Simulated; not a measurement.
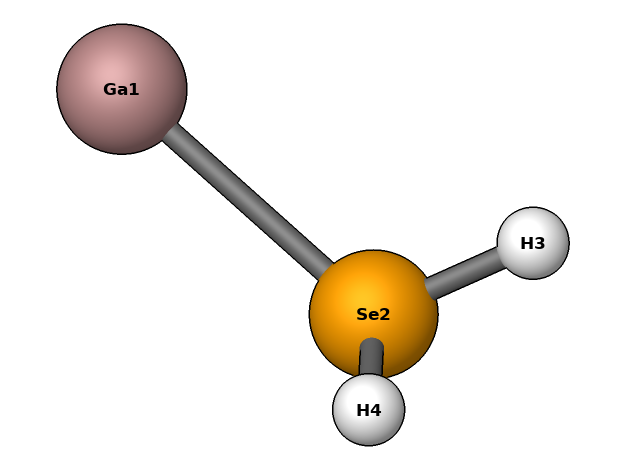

The questions are on Mulliken charges. State: neutral, doublet. The computed structure is the end point of a PBE0-D4/def2-TZVP optimisation. No frequency run is at hand to confirm it as a minimum. Level of theory: UKS PBE0-D4/def2-TZVP.

Give the Mulliken charges atom by atom.

```
atom  value (e)
 Ga1      −0.04
 Se2      −0.24
  H3       0.14
  H4       0.14
```

Mulliken values depend strongly on the basis set and can even reverse the polarity of a bond.

Cost: the PBE0-D4/def2-TZVP run behind this (4 atoms in its input) took 28 s of wall time on 2 threads of Arm Neoverse V1. The host was shared with other jobs. The program was a development build.
